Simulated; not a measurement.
# The band structure of 1T-PtS₂ 6 layers

1T-PtS₂ 6 layers, with a = 3.576 Å in the plane. The plot shows bands computed with PBE (a plane-wave cutoff of 420 eV and 18 × 18 × 1 k-points). Zero is the top of the valence band.

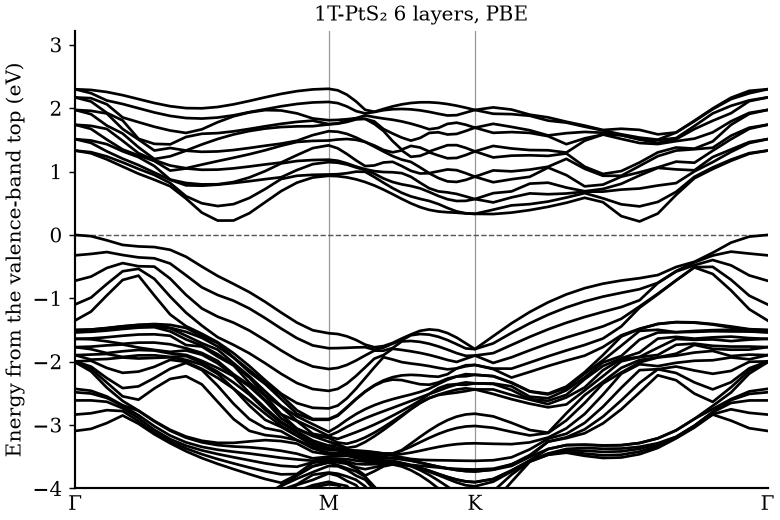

## Read from the plot

1. Where on the path is the highest filled state?
2. Where does the lowest empty state lie?
3. Is the gap on this path direct, and how large is it?

## Answers

1. At Γ.
2. Between Γ and K (about 44 % of the way from Γ). Another minimum, between M and Γ (about 44 % of the way from M), lies only 14 meV higher.
3. Indirect, 0.21 eV; the smallest vertical gap is 0.85 eV.

Spin–orbit coupling is left out.

Measured cost: 2.8 min on 4 threads of Arm Neoverse V1, shared host (SCF, bands and DOS, PBE-D3(BJ), PtS2, 18 atoms, k-mesh 18×18×1, cutoff 420 eV).
